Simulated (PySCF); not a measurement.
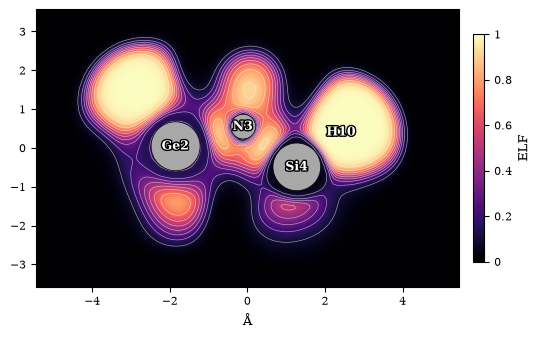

The picture shows: GeH8N2Si (SMILES [NH2][GeH2][NH][SiH3]). ELF on the plane of atoms Ge2, N3 and Si4. Grey discs cover the atomic cores.

Geometry: GFN2-xTB.

The calculation used PySCF 2.14.0, PBE0/def2-SVPD, SCF density, gas phase.

```yaml
atoms:
  - { symbol: N, position_ang: [2.0942, 0.5162, 0.2046] }
  - { symbol: Ge, position_ang: [0.9365, -0.8697, -0.0017] }
  - { symbol: N, position_ang: [-0.6417, -0.2038, -0.5961] }
  - { symbol: Si, position_ang: [-1.9276, 0.4336, 0.3664] }
  - { symbol: H, position_ang: [1.7773, 1.2788, 0.7876] }
  - { symbol: H, position_ang: [3.0398, 0.2853, 0.4734] }
  - { symbol: H, position_ang: [1.5314, -1.7375, -1.0730] }
  - { symbol: H, position_ang: [0.6244, -1.6605, 1.2441] }
  - { symbol: H, position_ang: [-0.5836, 0.1850, -1.5250] }
  - { symbol: H, position_ang: [-3.0214, 0.6836, -0.5726] }
  - { symbol: H, position_ang: [-1.5775, 1.6794, 1.0717] }
  - { symbol: H, position_ang: [-2.2509, -0.5911, 1.3591] }
```

Question: Interpret the plot.

Answer:
- The plane passes through Ge, N, Si and H nuclei.
- Si–N (1.73 Å): the ELF peaks at about 0.90 between the atoms, as expected for a polar covalent bond.
- Ge–N (1.81 Å): the ELF peaks at about 0.90 in the valence shell of N, 0.6 Å from its nucleus, and is about 0.50 at the midpoint.
- Si–H (1.46 Å): the ELF climbs to about 1 towards the hydrogen, as it does in any bond to H.

The TDDFT PBE0/def2-SVPD run behind this (12 atoms in its input) took 20 s of wall time on one thread of Arm Neoverse V1, with a peak memory of 0.7 GiB. The host was shared, so the time is rough.
